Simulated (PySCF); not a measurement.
**Run report: C₃H₅F₃, geometry relaxation**

System: C₃H₅F₃ (1,2,3-trifluoropropane).
Method: PBE0-D3(BJ)/def2-SVP geometry optimisation, gas phase (PySCF 2.14.0).

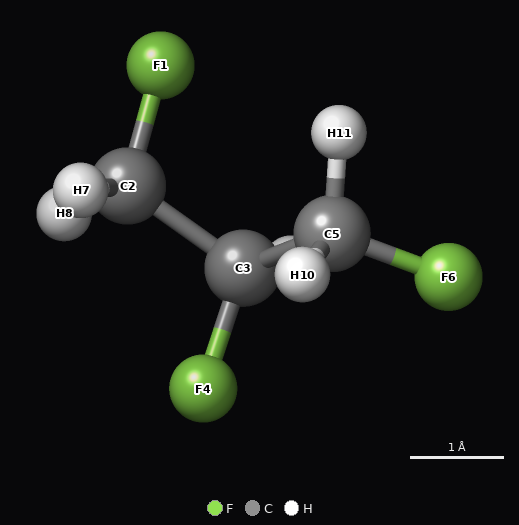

**Figure 1.** The input geometry (ball-and-stick view, seen at a tilt; atoms are numbered from 1 in the order of the input). Bond lengths as drawn: C–C 1.53 Å, C–F 1.37 to 1.38 Å and C–H 1.09 to 1.10 Å.

The input:
```
{"job": {"xc": "PBE0", "basis": "def2-SVP", "d3": "d3bj", "grid": 1, "kind": "geom"}, "charge": 0, "multiplicity": 1}
F      1.383524    -1.462478     0.097915
C      1.258355    -0.122946     0.337476
C      0.055444     0.431052    -0.429857
F      0.024361     1.788864    -0.206010
C     -1.250482    -0.210543     0.031355
F     -2.225050    -0.055389    -0.915487
H      1.125728     0.010527     1.416098
H      2.180194     0.363692     0.005347
H      0.177599     0.288909    -1.510891
H     -1.611254     0.260179     0.951302
H     -1.107571    -1.286527     0.170824
```

The first line tells a small driver script what to run in PySCF; the rest is the geometry in Å.

Run on 1 CPU thread, shared host.

Command:
```bash
OMP_NUM_THREADS=1 python <driver script> task.json out
```

Output:
```
step   0  E = -416.09813940  max force = 0.014407
step   1  E = -416.09936600  max force = 0.006462
step   2  E = -416.09983793  max force = 0.002918
step   3  E = -416.09988649  max force = 0.000806
step   4  E = -416.09989976  max force = 0.000373
optimisation converged
```

Trajectory as extended XYZ (Å, eV, eV/Å), 5 frames, from step=0 to step=4:
```
11
Properties=species:S:1:pos:R:3:forces:R:3 step=0 energy=-11322.60709
F     1.3835   -1.4625    0.0979   -0.0899  -0.2824  -0.1166
C     1.2584   -0.1230    0.3375   -0.2963  -0.2053  -0.3906
C     0.0554    0.4310   -0.4299   -0.1681  -0.0413   0.7068
F     0.0244    1.7889   -0.2060   -0.0137   0.0242   0.0743
C    -1.2505   -0.2105    0.0314    0.1791   0.1895  -0.7409
F    -2.2250   -0.0554   -0.9155   -0.1012   0.1462  -0.2133
H     1.1257    0.0105    1.4161   -0.0336   0.2644   0.2550
H     2.1802    0.3637    0.0053    0.1235   0.3314   0.0118
H     0.1776    0.2889   -1.5109    0.0036  -0.2853  -0.1584
H    -1.6113    0.2602    0.9513    0.1733   0.0805   0.3651
H    -1.1076   -1.2865    0.1708    0.2234  -0.2218   0.2067
11
Properties=species:S:1:pos:R:3:forces:R:3 step=1 energy=-11322.64047
F     0.8296   -1.7496    0.6389   -0.0387   0.0620  -0.0136
C     0.9505   -0.3923    0.7699    0.1462   0.0069  -0.0080
C     0.3075    0.3100   -0.4087   -0.2021   0.2003  -0.3323
F     0.6327    1.6442   -0.2999   -0.0118  -0.0364   0.0084
C    -1.1919    0.1340   -0.4339    0.2447  -0.1034   0.2854
F    -1.7662    0.5636   -1.5942    0.1800  -0.0205   0.0499
H     0.4912   -0.0731    1.7228   -0.0296  -0.0093  -0.0527
H     2.0155   -0.1066    0.7862   -0.0050  -0.0758   0.0566
H     0.7337   -0.0752   -1.3547    0.0015  -0.0001   0.0869
H    -1.6106    0.6961    0.4203   -0.1166  -0.0352  -0.0630
H    -1.3793   -0.9444   -0.2953   -0.1686   0.0115  -0.0176
11
Properties=species:S:1:pos:R:3:forces:R:3 step=2 energy=-11322.65331
F     0.8166   -1.7425    0.6267   -0.0106  -0.0301  -0.0152
C     0.9576   -0.3889    0.7641    0.0633   0.0282   0.0223
C     0.3078    0.3172   -0.4095    0.0149   0.0515   0.0328
F     0.6278    1.6520   -0.3018   -0.0562  -0.0472  -0.0117
C    -1.1858    0.1283   -0.4199    0.0685  -0.0651   0.0814
F    -1.7311    0.5565   -1.5917   -0.0499   0.0572  -0.1501
H     0.4928   -0.0705    1.7134   -0.0032   0.0123   0.0054
H     2.0266   -0.1221    0.7926   -0.0023  -0.0316   0.0069
H     0.7320   -0.0700   -1.3530   -0.0284   0.0098   0.0007
H    -1.6315    0.6932    0.4178    0.0012  -0.0025   0.0036
H    -1.3999   -0.9464   -0.2872    0.0026   0.0174   0.0239
11
Properties=species:S:1:pos:R:3:forces:R:3 step=3 energy=-11322.65463
F     0.8131   -1.7417    0.6251   -0.0067  -0.0206  -0.0037
C     0.9614   -0.3887    0.7662   -0.0070   0.0262  -0.0033
C     0.3069    0.3195   -0.4057    0.0373   0.0177   0.0414
F     0.6178    1.6552   -0.2998   -0.0164  -0.0166   0.0053
C    -1.1851    0.1272   -0.4213    0.0003  -0.0381   0.0294
F    -1.7217    0.5542   -1.6013   -0.0142   0.0085  -0.0387
H     0.4985   -0.0700    1.7165    0.0048   0.0064   0.0054
H     2.0320   -0.1302    0.7952   -0.0008  -0.0066  -0.0104
H     0.7283   -0.0663   -1.3503    0.0024   0.0075  -0.0148
H    -1.6369    0.6940    0.4119   -0.0006   0.0089  -0.0091
H    -1.4013   -0.9461   -0.2851    0.0008   0.0067  -0.0015
11
Properties=species:S:1:pos:R:3:forces:R:3 step=4 energy=-11322.65500
F     0.8085   -1.7405    0.6257   -0.0011  -0.0011   0.0071
C     0.9623   -0.3876    0.7689   -0.0183   0.0042  -0.0064
C     0.3071    0.3220   -0.4013    0.0046  -0.0074   0.0081
F     0.6108    1.6582   -0.2931    0.0009   0.0045   0.0131
C    -1.1845    0.1245   -0.4239   -0.0192  -0.0071  -0.0108
F    -1.7138    0.5476   -1.6107    0.0067  -0.0122   0.0132
H     0.5030   -0.0680    1.7208    0.0066   0.0018  -0.0003
H     2.0340   -0.1342    0.7946    0.0037  -0.0008  -0.0049
H     0.7298   -0.0606   -1.3469    0.0098   0.0117  -0.0061
H    -1.6436    0.6937    0.4035    0.0014   0.0082  -0.0081
H    -1.4008   -0.9483   -0.2862    0.0049  -0.0019  -0.0048
```

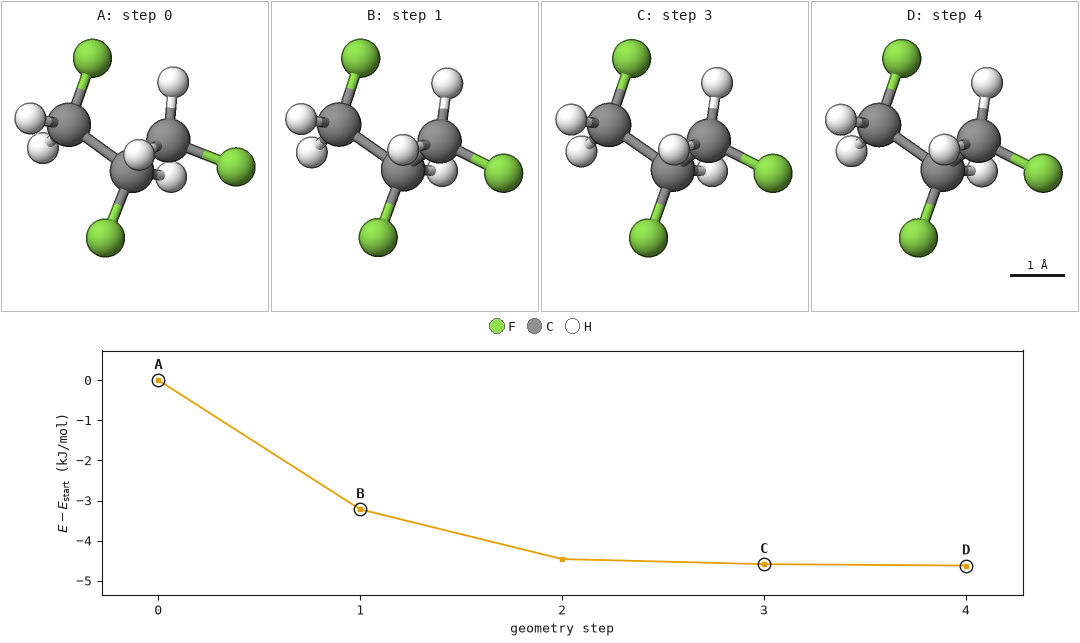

**Figure 2.** Frames of the relaxation (ball-and-stick view, seen at a tilt) above the curves, on which the letters mark them (steps are counted from 0).

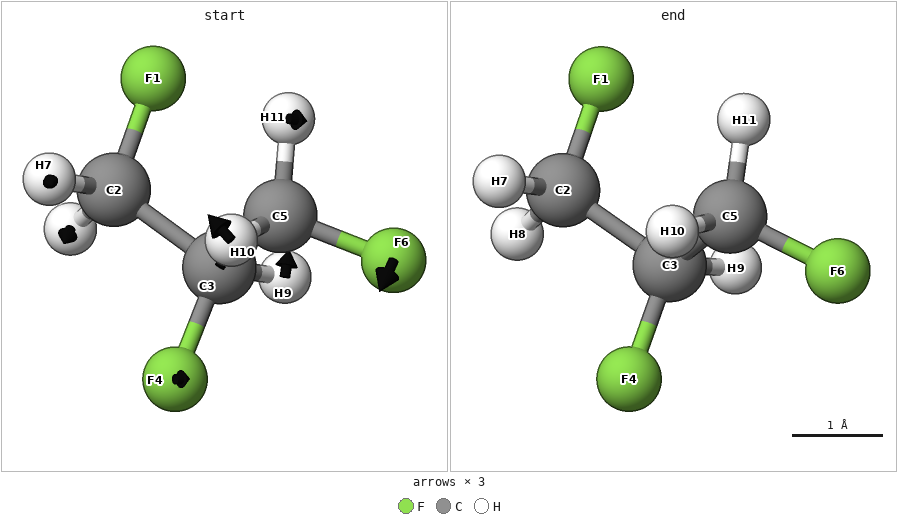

**Figure 3.** Before (left) and after (right) the relaxation, at one scale (ball-and-stick view, seen at a tilt). The black arrows give the displacements, magnified 3 times. The largest move after the best rigid fit is that of F6, 0.14 Å. By element the largest moves are F 0.14 Å, H 0.14 Å, C 0.03 Å. Distances before and after: C3–C5 1.526 → 1.505 Å, C2–C3 1.531 → 1.517 Å, C2–H7 1.095 → 1.104 Å, C3–H9 1.097 → 1.104 Å. Among the angles that change: F1–C2–H8 107.8° → 109.8°. The energy falls by 4.62 kJ/mol in 4 geometry steps. Largest force component: 0.74 eV/Å at the start, 0.019 eV/Å at the end. (Atoms are counted from 1 in the order of the input.)

Summary:

| quantity | value |
| --- | --- |
| outcome | converged |
| total energy | −416.099900 hartree |
| dipole moment | 1.64 D |
| point group | C1 |
| wall time | 33 s |
| peak memory | 0.45 GiB |

Hardware used: one thread of Arm Neoverse N1. The machine was shared with other jobs.
